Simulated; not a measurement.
## The 1T-HfS2 bilayer (AA) between two gates

Aim: charge, voltage and capacitance of the 1T-HfS2 bilayer (AA) in a field-effect set-up.

Main program and level: unnamed code; plane-wave DFT, PBE-D3(BJ), built-in PAW.

## Step 1: The structure

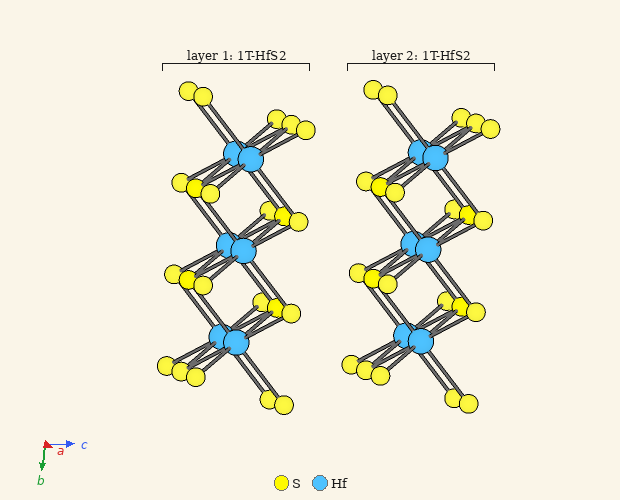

The cell as given, from the side, with the c axis across the page (sulfur yellow, hafnium blue). 1×2×1 cells are drawn. Some periodic images of atoms are drawn too.

The cell holds 6 atoms: 4 S and 2 Hf. Cell: a = 3.640 Å, b = 3.640 Å, c = 49.824 Å, α = 90.0°, β = 90.0°, γ = 120.0°. Regions: layer 1: 1T-HfS2, 3 atoms (2 S and 1 Hf); layer 2: 1T-HfS2, 3 atoms (2 S and 1 Hf). Vacuum lies along c.

## Step 2: Relaxing the slab

The starting cell is a guess, so the in-plane lattice and the atoms are relaxed first, with the slab cut off from its images along the normal.

input.yaml

```yaml
crystal:
  lattice:
    - [3.64, 0.0, 0.0]
    - [-1.82, 3.1523324698, 0.0]
    - [0.0, 0.0, 49.824318383]
  atoms:
    - { symbol: S, position: [0.6666666667, 0.3333333333, 0.4054245127] }
    - { symbol: Hf, position: [0.0, 0.0, 0.437659366] }
    - { symbol: S, position: [0.3333333333, 0.6666666667, 0.4698942194] }
    - { symbol: S, position: [0.6666666667, 0.3333333333, 0.5301057806] }
    - { symbol: Hf, position: [0.0, 0.0, 0.562340634] }
    - { symbol: S, position: [0.3333333333, 0.6666666667, 0.5945754873] }
  periodic: [true, true, false]
kpoints:
  mp_grid: { grid: [12, 12, 1] }
hamiltonian:
  xc: pbe
  dispersion: d3bj
scf:
  occupations: { method: fermi_dirac, width: 0.05 }
  convergence: { dr2_threshold: 1.0e-09 }
relax:
  f_tol: 0.004
  max_steps: 90
  cell: {}
output:
  write_potential: true
  write_density: true
  volumetric_format: npy
```

Command:

```sh
$ dft run input.yaml --threads 4 --pin off --max-ram 6144MiB --backend cpu --events-out ev --progress --plain --runs-dir out
```

Numbers of over 12 decimals in the logs are rounded to 6 here.

The program printed:

```text
Warning: relax.cell: scf.convergence.dr2_threshold = 1e-9 eV is looser than the 1.59022901987e-10 eV advised for a relaxation that steers and ends on the stress (1e-10 eV for each atom of the cell: 6, times the square of relax.cell.stress_2d_tol = 0.05 N/m over 19.4 Å (the atoms' height at the walk's start and 5 Å past either face), 2.574e-2 GPa, over a crystal's default 0.05). What an SCF threshold leaves in a stress goes as its square root, and in the free energy as the threshold itself, and one threshold admits the most on a small cell: [figures from the program's tests cut] Set scf.convergence.dr2_threshold to 1.59022901987e-10 eV or tighter. [rest of the remark cut]
Engine: dft, aarch64-unknown-linux-gnu
Pseudopotentials: kind: paw
Pseudopotential: S, paw, valence charge 6, recommended cutoff 420 eV (normal), S.paw
Pseudopotential: Hf, paw, valence charge 26, recommended cutoff 420 eV (normal), Hf.paw
Functional definition: PBE
  parameter kappa = 0.804
  parameter beta = 0.066725
  exchange = pbe_x(kappa = kappa, mu = beta*pi^2/3)
  correlation = pbe_c(beta = beta)
Crystal: 6 atoms, lattice volume = 571.709 Å³
Basis set: ecut = 420 eV, 11003 PW (Γ), exchange–correlation on 50×50×720 points (8 copies of the dense FFT grid, shifted against one another)
Bands: 46, of which v1, the nominal top of the filled ones, is band 38 counted from 1 (37 counted from 0)
Symmetry: 12 space group operations
Space group: P-3m1 (ITA 164), of the structure as read, at distance tolerance 8.3e-5 Å
k-points: 19 of 144
Non-local potential: S, projectors of the file, l = 0: 2, l = 1: 2, l = 2: 2
Non-local potential: Hf, projectors of the file, l = 0: 3, l = 1: 2, l = 2: 2, l = 3: 3
PAW form: soft (Blöchl's): semilocal exchange-correlation on the pseudo side does not see the compensation charge
PAW one-centre angular grid: S, 110 points (default); XC on 64 Gauss nodes
PAW one-centre angular grid: Hf, 590 points (default); XC on 64 Gauss nodes
Initial density: superposition of atomic densities (neutral atoms: chi_scale 0, normalization atom), corrected by the library's trained network
Initial wavefunctions: pseudopotential atomic-orbital guess
Functional: x = pbe(κ = 0.804, μ = 0.219515), c = pbe(β = 0.066725)
SCF iter   1: F=—  HF=-35061.425639 eV  |F-HF|=—  |Δ(HF+E_count)|=         —  Δρ=7.61e-4  dr2=7.31e-3  ethr=1.77e-3  ⟨swp⟩=10.7  Hψ=4826  notcnv=0  defer=6
preconditioner: auto → Resta (q_TF=auto, 1.949 Å⁻¹)  ε∞=2.1  [insulator: Δε(μ)=0.763 eV  Ē_g=11.515 eV  σ=0.050 eV  W_gap=1.00  n_scr=30 (ndim 8)  ℏωp=12.0 eV  f_vac=0.743  D(μ)=0.00/eV (n_scr^D=0)  ε∞_Penn≈2.1  vacuum switching on, ρ_ref=9.6e-3 e/Å³]
SCF iter   2: F=—  HF=-35061.428250 eV  |F-HF|=—  |Δ(HF+E_count)|=   2.61e-3  Δρ=5.34e-4  dr2=8.98e-3  ethr=9.62e-6  ⟨swp⟩=4.0  Hψ=2758  notcnv=0  defer=44
SCF iter   3: F=—  HF=-35061.427734 eV  |F-HF|=—  |Δ(HF+E_count)|=   5.16e-4  Δρ=3.02e-4  dr2=1.43e-3  ethr=9.62e-6  ⟨swp⟩=2.4  Hψ=1070  notcnv=0  defer=44
SCF iter   4: F=—  HF=-35061.428053 eV  |F-HF|=—  |Δ(HF+E_count)|=   3.18e-4  Δρ=1.20e-4  dr2=9.42e-5  ethr=1.88e-6  ⟨swp⟩=2.9  Hψ=1180  notcnv=0  defer=44
SCF iter   5: F=—  HF=-35061.428353 eV  |F-HF|=—  |Δ(HF+E_count)|=   3.00e-4  Δρ=3.27e-5  dr2=1.46e-5  ethr=1.24e-7  ⟨swp⟩=3.4  Hψ=1797  notcnv=0  defer=44
SCF iter   6: F=—  HF=-35061.428361 eV  |F-HF|=—  |Δ(HF+E_count)|=   7.76e-6  Δρ=1.35e-5  dr2=9.41e-7  ethr=1.92e-8  ⟨swp⟩=3.0  Hψ=1645  notcnv=0  defer=44
SCF iter   7: F=—  HF=-35061.428414 eV  |F-HF|=—  |Δ(HF+E_count)|=   5.31e-5  Δρ=3.90e-6  dr2=7.18e-8  ethr=1.24e-9  ⟨swp⟩=2.9  Hψ=1732  notcnv=0  defer=44
SCF iter   8: F=—  HF=-35061.428414 eV  |F-HF|=—  |Δ(HF+E_count)|=   1.28e-7  Δρ=7.58e-7  dr2=3.60e-9  ethr=9.45e-11  ⟨swp⟩=3.1  Hψ=1830  notcnv=0  defer=44
SCF iter   9: F=—  HF=-35061.428414 eV  |F-HF|=—  |Δ(HF+E_count)|=   1.61e-8  Δρ=4.76e-7  dr2=1.05e-9  ethr=1.32e-12  ⟨swp⟩=11.9  Hψ=7779  notcnv=0
SCF iter  10: F=-35061.428414 eV  HF=-35061.428414 eV  |F-HF|=8.00e-10  |Δ(HF+E_count)|=   1.06e-8  Δρ=1.18e-7  dr2=8.99e-11  ethr=1.32e-12  ⟨swp⟩=9.9  Hψ=6313  notcnv=0
SCF 1 converged in 10 iterations: F = -35061.428414 eV  dr2 = 8.99e-11
  greatest PAW one-centre occupation: 0.999 electrons in one spin orbital (limit 2), on the Hf atom at site 4 (counted from 0), in its partial waves of l = 0
relax step   1: F+E_penalty+E_count = -35061.42841428 eV  Δ(F+E_penalty+E_count) = +0.000e0 eV  max|allowed force component| = 1.752e0 eV/Å  Δτ_max = 0.0000 Å  P = -8.290 N/m  Ω = 571.709 Å³  fix = [c, alpha, beta]  reactions: c -0.000 N/m  (10 SCF iters, accepted)
Crystal: 6 atoms, lattice volume = 564.605 Å³
Basis set: ecut = 420 eV, 10895 PW (Γ), exchange–correlation on 50×50×720 points (8 copies of the dense FFT grid, shifted against one another)
Initial density: handed on by an earlier stage of this run
Initial wavefunctions: those handed on with the density
iter 1 solved again at ethr=7.32e-4 eV; its pass at ethr=3.10e-3 eV (dr2=5.57e-1 eV) is discarded
SCF iter   1: F=—  HF=-35062.112858 eV  |F-HF|=—  |Δ(HF+E_count)|=         —  Δρ=5.58e-3  dr2=6.71e-1  ethr=7.32e-4  ⟨swp⟩=2.4  Hψ=5850  notcnv=0
eigensolver tolerance schedule calibrated: the retry pair's looser diagonalisation under-reported the residual by θ = 0.17 (0.27/decade); ethr = c·dr2/N_el runs at the constant in force after the calibration composes with the one it found (an armed cap, an earlier calibration), c = 1.4e-2
preconditioner: auto → Resta (q_TF=auto, 1.953 Å⁻¹)  ε∞=2.1  [insulator: Δε(μ)=1.150 eV  Ē_g=11.757 eV  σ=0.050 eV  W_gap=1.00  n_scr=30 (ndim 8)  ℏωp=12.1 eV  f_vac=0.751  D(μ)=0.00/eV (n_scr^D=0)  ε∞_Penn≈2.1  vacuum switching on, ρ_ref=1.0e-2 e/Å³]
SCF iter   2: F=—  HF=-35061.981616 eV  |F-HF|=—  |Δ(HF+E_count)|=   1.31e-1  Δρ=2.66e-3  dr2=8.48e-2  ethr=1.19e-4  ⟨swp⟩=6.3  Hψ=2955  notcnv=0
SCF iter   3: F=—  HF=-35061.961181 eV  |F-HF|=—  |Δ(HF+E_count)|=   2.04e-2  Δρ=1.08e-3  dr2=7.54e-3  ethr=1.51e-5  ⟨swp⟩=3.8  Hψ=2410  notcnv=0  defer=6
SCF iter   4: F=—  HF=-35061.960039 eV  |F-HF|=—  |Δ(HF+E_count)|=   1.14e-3  Δρ=4.22e-4  dr2=2.65e-3  ethr=1.34e-6  ⟨swp⟩=3.5  Hψ=2159  notcnv=0  defer=6
SCF iter   5: F=—  HF=-35061.959785 eV  |F-HF|=—  |Δ(HF+E_count)|=   2.54e-4  Δρ=2.05e-4  dr2=9.56e-4  ethr=4.71e-7  ⟨swp⟩=3.7  Hψ=1946  notcnv=0  defer=6
SCF iter   6: F=—  HF=-35061.959705 eV  |F-HF|=—  |Δ(HF+E_count)|=   8.02e-5  Δρ=8.79e-5  dr2=3.69e-5  ethr=1.70e-7  ⟨swp⟩=3.8  Hψ=2085  notcnv=0  defer=6
SCF iter   7: F=—  HF=-35061.959785 eV  |F-HF|=—  |Δ(HF+E_count)|=   8.07e-5  Δρ=3.07e-5  dr2=4.92e-6  ethr=6.55e-9  ⟨swp⟩=3.4  Hψ=2063  notcnv=0  defer=6
[...]
SCF iter   2: F=—  HF=-35062.044275 eV  |F-HF|=—  |Δ(HF+E_count)|=   1.56e-2  Δρ=3.14e-3  dr2=1.57e-1  ethr=3.27e-4  ⟨swp⟩=4.6  Hψ=1832  notcnv=0
SCF iter   3: F=—  HF=-35062.034098 eV  |F-HF|=—  |Δ(HF+E_count)|=   1.02e-2  Δρ=2.53e-3  dr2=6.90e-2  ethr=2.07e-4  ⟨swp⟩=4.3  Hψ=1710  notcnv=0
SCF iter   4: F=—  HF=-35062.030167 eV  |F-HF|=—  |Δ(HF+E_count)|=   3.93e-3  Δρ=1.05e-3  dr2=9.11e-3  ethr=9.07e-5  ⟨swp⟩=2.6  Hψ=1357  notcnv=0  defer=22
SCF iter   5: F=—  HF=-35062.029804 eV  |F-HF|=—  |Δ(HF+E_count)|=   3.62e-4  Δρ=3.37e-4  dr2=4.30e-4  ethr=1.20e-5  ⟨swp⟩=3.1  Hψ=1650  notcnv=0  defer=22
SCF iter   6: F=—  HF=-35062.029912 eV  |F-HF|=—  |Δ(HF+E_count)|=   1.08e-4  Δρ=8.99e-5  dr2=6.06e-5  ethr=5.65e-7  ⟨swp⟩=3.2  Hψ=2048  notcnv=0  defer=23
SCF iter   7: F=—  HF=-35062.030005 eV  |F-HF|=—  |Δ(HF+E_count)|=   9.22e-5  Δρ=3.02e-5  dr2=3.27e-6  ethr=7.98e-8  ⟨swp⟩=2.9  Hψ=1965  notcnv=0  defer=23
SCF iter   8: F=—  HF=-35062.030060 eV  |F-HF|=—  |Δ(HF+E_count)|=   5.51e-5  Δρ=2.05e-5  dr2=2.21e-6  ethr=4.31e-9  ⟨swp⟩=2.9  Hψ=1842  notcnv=0  defer=23
SCF iter   9: F=—  HF=-35062.030059 eV  |F-HF|=—  |Δ(HF+E_count)|=   6.03e-7  Δρ=5.02e-6  dr2=1.32e-7  ethr=2.91e-9  ⟨swp⟩=2.7  Hψ=1746  notcnv=0  defer=23
SCF iter  10: F=—  HF=-35062.030059 eV  |F-HF|=—  |Δ(HF+E_count)|=   3.84e-8  Δρ=6.76e-7  dr2=4.40e-9  ethr=1.73e-10  ⟨swp⟩=3.0  Hψ=2001  notcnv=0  defer=23
SCF iter  11: F=-35062.030059 eV  HF=-35062.030059 eV  |F-HF|=2.62e-10  |Δ(HF+E_count)|=   1.67e-9  Δρ=1.89e-7  dr2=8.73e-10  ethr=1.32e-12  ⟨swp⟩=12.7  Hψ=7755  notcnv=0
SCF 3 converged in 11 iterations: F = -35062.030059 eV  dr2 = 8.73e-10
relax step   3: F+E_penalty+E_count = -35062.03005910 eV  Δ(F+E_penalty+E_count) = -7.027e-2 eV  max|allowed force component| = 5.960e-2 eV/Å  Δτ_max = 0.1917 Å  P = -0.584 N/m  Ω = 564.592 Å³  energy of the carried Pulay correction = +2.101e-4 eV  fix = [c, alpha, beta]  reactions: c -0.000 N/m  (11 SCF iters, accepted)
[...]
relax step   4: F+E_penalty+E_count = -35062.02275428 eV  Δ(F+E_penalty+E_count) = +7.305e-3 eV  max|allowed force component| = 9.799e-2 eV/Å  Δτ_max = 0.1567 Å  P = +0.082 N/m  Ω = 562.532 Å³  energy of the carried Pulay correction = +2.714e-4 eV  fix = [c, alpha, beta]  (11 SCF iters, rejected (line search))
[...]
relax step   5: F+E_penalty+E_count = -35062.03392108 eV  Δ(F+E_penalty+E_count) = -3.862e-3 eV  max|allowed force component| = 1.395e-2 eV/Å  Δτ_max = 0.0471 Å  P = -0.011 N/m  Ω = 563.067 Å³  energy of the carried Pulay correction = +2.555e-4 eV  fix = [c, alpha, beta]  reactions: c -0.000 N/m  (11 SCF iters, accepted)
[...]
relax step   6: F+E_penalty+E_count = -35062.03419955 eV  Δ(F+E_penalty+E_count) = -2.785e-4 eV  max|allowed force component| = 1.432e-3 eV/Å  Δτ_max = 0.0138 Å  P = -0.007 N/m  Ω = 562.879 Å³  energy of the carried Pulay correction = +2.611e-4 eV  fix = [c, alpha, beta]  reactions: c -0.000 N/m  (8 SCF iters, accepted)
Initial wavefunctions: pseudopotential atomic-orbital guess (no wavefunctions were taken with the density)
iter 1 solved again at ethr=1.08e-7 eV; its pass at ethr=3.10e-3 eV (dr2=8.18e-5 eV) is discarded
SCF iter   1: F=—  HF=-35062.033967 eV  |F-HF|=—  |Δ(HF+E_count)|=         —  Δρ=6.83e-6  dr2=3.89e-8  ethr=1.08e-7  ⟨swp⟩=6.6  Hψ=9801  notcnv=0
SCF iter   2: F=—  HF=-35062.033918 eV  |F-HF|=—  |Δ(HF+E_count)|=   4.89e-5  Δρ=4.41e-6  dr2=4.74e-8  ethr=5.12e-11  ⟨swp⟩=5.1  Hψ=3419  notcnv=0
SCF iter   3: F=—  HF=-35062.033918 eV  |F-HF|=—  |Δ(HF+E_count)|=   2.85e-9  Δρ=2.19e-6  dr2=7.63e-9  ethr=5.12e-11  ⟨swp⟩=2.1  Hψ=1569  notcnv=0
SCF iter   4: F=—  HF=-35062.033918 eV  |F-HF|=—  |Δ(HF+E_count)|=   7.36e-9  Δρ=9.14e-7  dr2=4.20e-9  ethr=1.00e-11  ⟨swp⟩=3.1  Hψ=1890  notcnv=0
SCF iter   5: F=-35062.033918 eV  HF=-35062.033918 eV  |F-HF|=3.13e-10  |Δ(HF+E_count)|=  6.48e-10  Δρ=2.67e-7  dr2=1.72e-10  ethr=1.32e-12  ⟨swp⟩=15.1  Hψ=8418  notcnv=0
SCF 7 converged in 5 iterations: F = -35062.033918 eV  dr2 = 1.72e-10
relax step   7: F+E_penalty+E_count = -35062.03391789 eV  Δ(F+E_penalty+E_count) = +2.817e-4 eV  max|allowed force component| = 1.435e-3 eV/Å  Δτ_max = 0.0000 Å  P = -0.005 N/m  Ω = 562.879 Å³  fix = [c, alpha, beta]  reactions: c -0.000 N/m  stress off target by 4.60e-3 N/m on what of the cell is left free  SCF on the basis re-selected at this cell (its energy is not comparable with the rows above)  (5 SCF iters)
basis re-selected at this cell: Δ(F+E_penalty+E_count) = +2.817e-4 eV, ΔP = +0.002 N/m vs the last step (what re-selecting the basis moved, of the pressure what is left beyond the Pulay correction that the steps carried, after the strain that the cell walked since its last selection, with what the two solves' SCF thresholds leave and, on support functions, any second-order correction that the steps lacked; it is no m [...]
SCF converged after 5 iterations
Free energy (F): -35062.033918 eV
Harris-Foulkes:  -35062.033918 eV  (|F-HF|=3.13e-10)
Internal energy: -35062.033917 eV  (E = F + TS)
E sigma→0 (E₀):  -35062.033917 eV
Entropy (-TS):   -0.000001 eV (-0.000 meV/atom)
Fermi energy:    -5.774204 eV
--- Per-component energies (eV) ---
  E_band       = -1579.634496
  E_kinetic    = 1269.161951
  E_local      = -429405.522592  (includes V_loc(G=0)·N_el)
  E_nonlocal   = -2373.633043
  E_hartree    = 213491.005231
  E_xc         = -988.336458
  E_vxc        = -881.747610  (∫ρ·V_xc dr)
  E_paw        = -16254.931098  (= ΣΔE_a)
  E_vpaw       = 2830.097188  (= ΣTr[D̂ρ^β])
  E_aug_tail   = 0.000004  (compensation charges beyond the density's cutoff)
  E_ewald      = 199201.908990
  E_disp       = -1.686901  (pairwise vdW)
  E_smearing   = -0.000001  (= −TS)
  E_closure    = -0.000000  (closes the sum)
  Σ components = -35062.033918   (vs F -35062.033918, Δ=0.00e0)
--- Forces (eV/Å), atoms counted from 1 ---
  atom   1  S     -0.00000000     0.00000000     0.00124956
  atom   2  Hf     0.00000000     0.00000000     0.00143534
  atom   3  S      0.00000000     0.00000000     0.00015368
  atom   4  S      0.00000000     0.00000000    -0.00015368
  atom   5  Hf     0.00000000    -0.00000000    -0.00143534
  atom   6  S     -0.00000000     0.00000000    -0.00124956
  max |Σ_I F_I| component: 1.85e-17 eV/Å
--- 2D stress c σ (N/m, compression-positive) ---
       -0.004597      -0.000000       0.000000
       -0.000000      -0.004597       0.000000
        0.000000       0.000000      -0.000000
  P = ½ c Tr σ = -0.0046 N/m
--- Band table (eV; the first three rows and the last of 19) ---
  k-point 0: bands = [... 34 lower, -6.3996, -6.3996, -6.3150, -6.3150, -4.2986, -4.2986, -4.2716, -4.2716, ... 4 higher]
  k-point 1: bands = [... 34 lower, -6.8307, -6.6099, -6.5918, -6.5109, -4.2790, -4.2462, -4.0442, -4.0163, ... 4 higher]
  k-point 2: bands = [... 34 lower, -7.0883, -7.0023, -6.8881, -6.5596, -4.4423, -4.4214, -3.5123, -3.5016, ... 4 higher]
  k-point 18: bands = [... 34 lower, -8.3510, -8.1599, -8.1599, -8.0281, -3.5676, -3.4602, -2.8458, -2.8458, ... 4 higher]
  the weakly bound empty levels are not read free of the cell's end (no_gap_told)
--- Relaxed structure (6 steps of the walk, 5 accepted, 1 SCFs on fresh bases) ---
  F+E_penalty+E_count = -35062.03391789 eV   max|allowed force component| = 1.435e-3 eV/Å   (the final SCF, on the basis selected at the relaxed cell)
  cell:  # Å, volume = 562.8794 Å³
    - [3.611783, 0, 0]
    - [-1.805892, 3.127896, 0]
    - [0, 0, 49.824318383]
  atoms:
    - { symbol: S, position: [0.666667, 0.333333, 0.412599] }
    - { symbol: Hf, position: [-4.2585459543406214e-18, 0, 0.441863] }
    - { symbol: S, position: [0.333333, 0.666667, 0.471064] }
    - { symbol: S, position: [0.666667, 0.333333, 0.528936] }
    - { symbol: Hf, position: [4.258545954340621e-18, 0, 0.558137] }
    - { symbol: S, position: [0.333333, 0.666667, 0.587401] }
```

Run time: 2.1 min. Hardware: 4 threads of Arm Neoverse N1, shared host; peak memory 1.3 GiB.

Step by step:

```
step  energy less that of the first step (eV)  largest force component (eV/Å)  volume (Å³)
   1                                   0.0000                          1.7522       571.71
   2                                  -0.5314                          0.5714       564.60
   3                                  -0.6016                          0.0596       564.59
   4                                  -0.5943                          0.0980       562.53
   5                                  -0.6055                          0.0140       563.07
   6                                  -0.6058                          0.0014       562.88
  7*                                  -0.6055                          0.0014       562.88
```

Relaxation steps marked * repeat the geometry before them on a plane-wave basis chosen anew for their cell, so energy and pressure can jump there. Relaxation step 4 was tried and not accepted.

The run keeps the 12 symmetry operations that it works with, so distortions that break them were not tested.

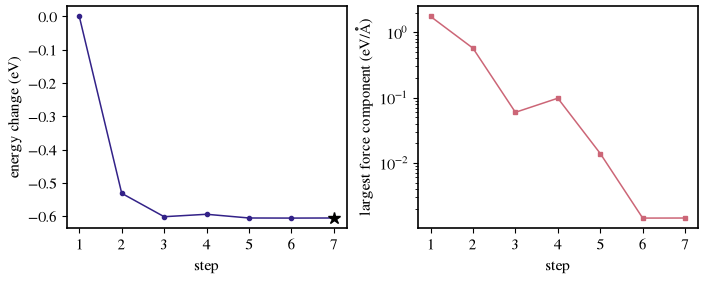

Energy and largest force along the relaxation. Stars mark steps on a basis chosen anew.

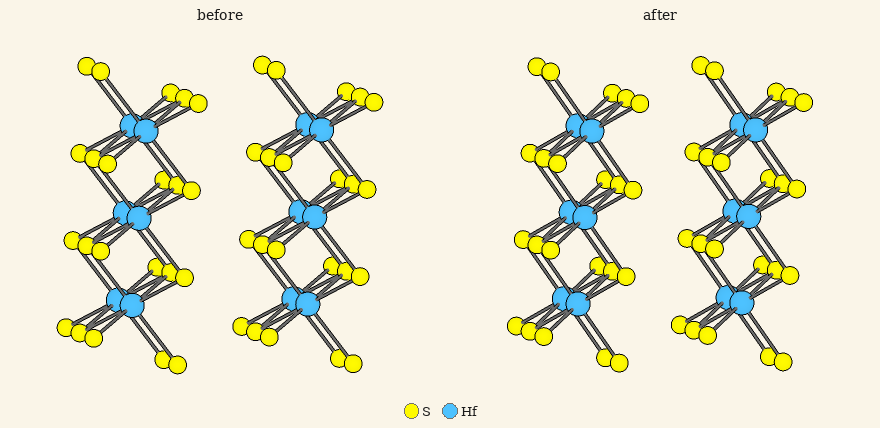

Before and after, at one scale.

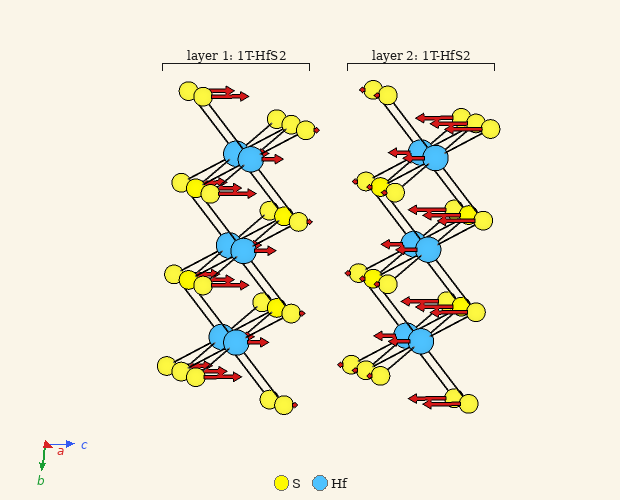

Displacements in the relaxation, exaggerated, measured against the changing cell; the longest in the cell stands for 0.36 Å. 1×2×1 cells are drawn. Some periodic images of atoms are drawn too.

```
cell as run  before  after  change
      a (Å)   3.640  3.612  -0.8 %
      b (Å)   3.640  3.612  -0.8 %
```

The atoms that moved most (Å, along periodic axes as changes of fractional coordinates times the final cell, across vacuum about the mean position):

```
atom     dx     dy      dz  length
  S1  0.000  0.000   0.357   0.357
  S6  0.000  0.000  -0.357   0.357
 Hf5  0.000  0.000  -0.209   0.209
 Hf2  0.000  0.000   0.209   0.209
  S4  0.000  0.000  -0.058   0.058
  S3  0.000  0.000   0.058   0.058
```

Final coordinates:

```xyz
6
Lattice="3.6118 0.0000 0.0000 -1.8059 3.1279 0.0000 0.0000 0.0000 49.8243" Properties=species:S:1:pos:R:3
S     1.8059    1.0426   20.5575
Hf    0.0000    0.0000   22.0155
S     0.0000    2.0853   23.4705
S     1.8059    1.0426   26.3539
Hf    0.0000    0.0000   27.8088
S     0.0000    2.0853   29.2668
```

The lattice constant a goes from 3.640 to 3.612 Å.

(Part 1 of 3 ends here.)

[Logs are printed without paths, hosts, clocks, repeated set-up lines and the standing remarks that a program may print on its own settings, such as how far it seeks lower states.]

[Hosts, paths, dates, database ids (printed as entryN), source tags and the programs' standing remarks are cut or masked in the printed files.]

[Maps of the electrostatic potential energy from the program leave out the sawtooth potential of an applied field or a dipole correction, so their vacuum need not be flat; planar profiles and work functions include it.]
